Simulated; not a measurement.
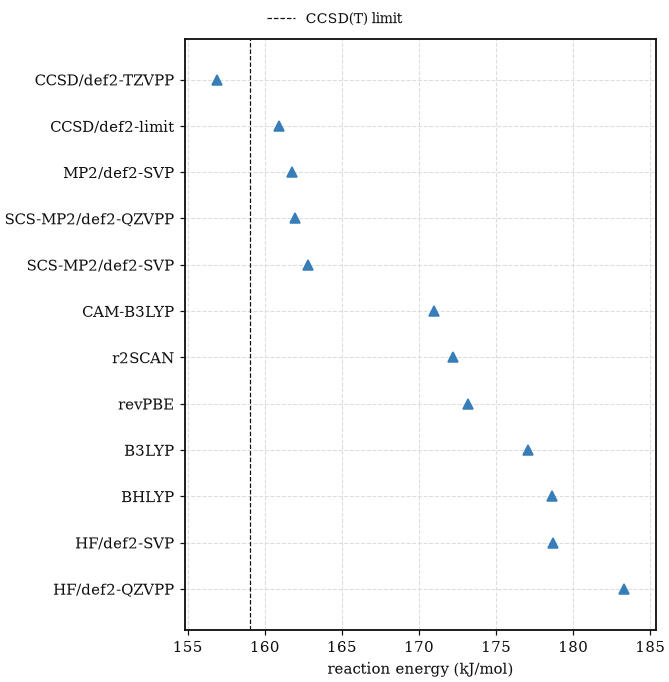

Electronic reaction energy of GeNH₂Br ([NH2][Ge][Br]) [singlet] + C₂H₆ (CC) → C₂H₇GeN (C[CH2][Ge][NH2]) [singlet] + HBr (Br) (SMILES in brackets) at several levels (functionals in def2-TZVPP unless a basis is named), isolated molecules at PBE0-D4 triple-zeta geometries, minima by their frequencies, no zero-point or thermal terms. The line is frozen-core CCSD(T) at the basis limit (MP2 extrapolated from triple and quadruple zeta, plus CCSD(T) less MP2 in a smaller set). The distance of CCSD/def2-TZVPP, MP2/def2-SVP, SCS-MP2/def2-QZVPP, SCS-MP2/def2-SVP and HF/def2-SVP to the limit includes basis error. The limit lies 4.0 kJ/mol from CCSD(T)/def2-TZVPP, so the line itself is uncertain by a part of that.

Q: Which level comes closest to the line (CCSD(T) limit), and which misses most?

A: Closest CCSD/def2-limit (160.9 kJ/mol), against 159.1 kJ/mol; farthest HF/def2-QZVPP (183.3 kJ/mol).

Q: What do zero-point energy and temperature add?

A: Zero-point change −12.1 kJ/mol; at 298.15 K and 1 bar the CCSD(T) limit plus thermal terms gives an enthalpy of reaction of 149.1 and a free energy of 148.2 kJ/mol (harmonic PBE0-D4 modes, ideal gas).

Known limits of this run: no scalar relativity up to krypton; outer-core shells are correlated without core-valence functions, which makes the correlated values less sure; one conformer of each flexible molecule.
